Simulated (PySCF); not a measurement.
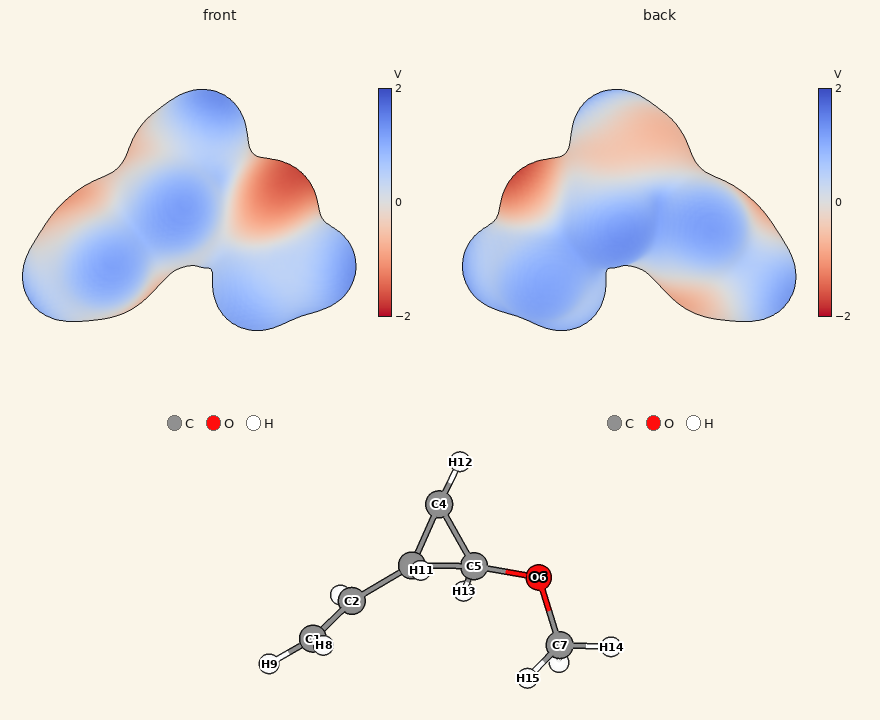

C6H9O (doublet). The electrostatic potential painted on the density surface at 0.004 e/bohr³, seen from the front and from behind; red is negative and blue positive. The bare structure is drawn below in the same view.

Geometry: GFN2-xTB.

The calculation used PySCF, UKS B3LYP, pcH-1 on C H O, non-relativistic, mean-field spin-orbit, GIAO.

```yaml
atoms:
  - { symbol: C, position_ang: [2.6696, 0.6099, -0.1608] }
  - { symbol: C, position_ang: [1.6766, -0.1601, -0.5818] }
  - { symbol: C, position_ang: [0.6302, -0.6997, 0.2902] }
  - { symbol: C, position_ang: [-0.1257, -1.9323, -0.0035] }
  - { symbol: C, position_ang: [-0.8214, -0.6966, -0.2910] }
  - { symbol: O, position_ang: [-1.9091, -0.3105, 0.4783] }
  - { symbol: C, position_ang: [-2.2706, 1.0419, 0.3146] }
  - { symbol: H, position_ang: [2.7748, 0.8845, 0.8758] }
  - { symbol: H, position_ang: [3.4199, 0.9853, -0.8345] }
  - { symbol: H, position_ang: [1.5912, -0.4218, -1.6283] }
  - { symbol: H, position_ang: [0.7709, -0.4599, 1.3432] }
  - { symbol: H, position_ang: [-0.4156, -2.6721, 0.7158] }
  - { symbol: H, position_ang: [-0.8666, -0.3360, -1.3192] }
  - { symbol: H, position_ang: [-3.1376, 1.2073, 0.9510] }
  - { symbol: H, position_ang: [-1.4584, 1.7115, 0.6195] }
  - { symbol: H, position_ang: [-2.5358, 1.2575, -0.7273] }
```

Question: Describe the electrostatic potential map.

Answer: The most negative region (about −1.6 V) lies over O6, the most positive (about +1.3 V) over H12 and H13. O6 is a likely acceptor of a hydrogen bond.

Time and hardware: the PySCF run behind this (16 atoms in its input) took 59 s on one thread of Arm Neoverse V1, with a peak memory of 0.96 GiB. The host was shared with other jobs.
